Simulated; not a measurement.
The uranium ion U²⁸⁺ in the configuration [Kr] 4d10 4f14 5s2 5p1 6f1 (open shells shared over both j by 2j + 1). Computed with the in-house radial solver: Dirac Kohn-Sham, LDA (Slater exchange, Perdew-Wang correlation), spin-unpolarised, spherical densities, point nucleus.

```
Z 92
configuration [Kr] 4d10 4f14 5s2 5p1 6f1
relativity Dirac
functional lda,pw
spin unpolarised
j_filling average
nucleus point
c 137.035999084
```

Wanted: the electron density ρ(r) on a logarithmic scale.

The density falls from 2.8×10⁶ electrons/bohr³ at the inner end (r = 0.00055 bohr) to 0.001 at r = 2.24 bohr, a common measure of the size of an atom or ion. The highest occupied orbital, 6f7/2 (⟨r⟩ = 1.30 bohr, −388.6 eV), is also the most diffuse and sets the fall-off far out: over the last part drawn ln ρ falls by 7.2 per bohr, against 2√(−2ε) = 11 for the pure exponential. The steps in the slope mark the shells; the radial density has its minima at 0.018, 0.075, 0.21 and 1.1 bohr.

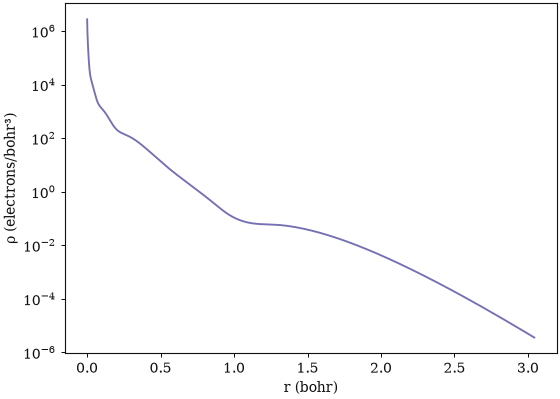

The run behind this took 0.17 s on one thread (processor not recorded).
